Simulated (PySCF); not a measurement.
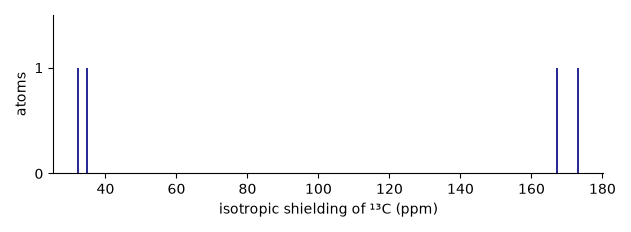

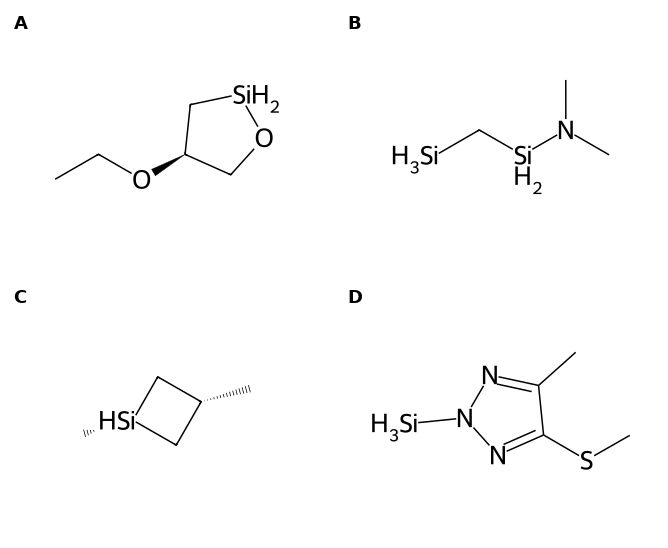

The sticks are computed shieldings of one of the molecules, for one fixed geometry (PBE0-D3(BJ)/def2-SVP) with near-equal lines merged to their mean. Low shielding means a high chemical shift. Method: GIAO PBE0/pcSseg-1 NMR shielding, non-relativistic, IEF-PCM water (PySCF 2.14.0).

### Match the spectrum to a structure.

D, `CSc1nn([SiH3])nc1C`. Its 4 C atoms give lines at 32.3, 34.9, 167.2, 173.2 ppm.

Cost: 4 timed runs behind this (PBE0/pcSseg-1 NMR shielding; inputs of 18 to 20 atoms) took 19 to 36 s of wall time each, on one thread of various Arm Neoverse and Intel Xeon processors. The hosts were shared with other jobs.
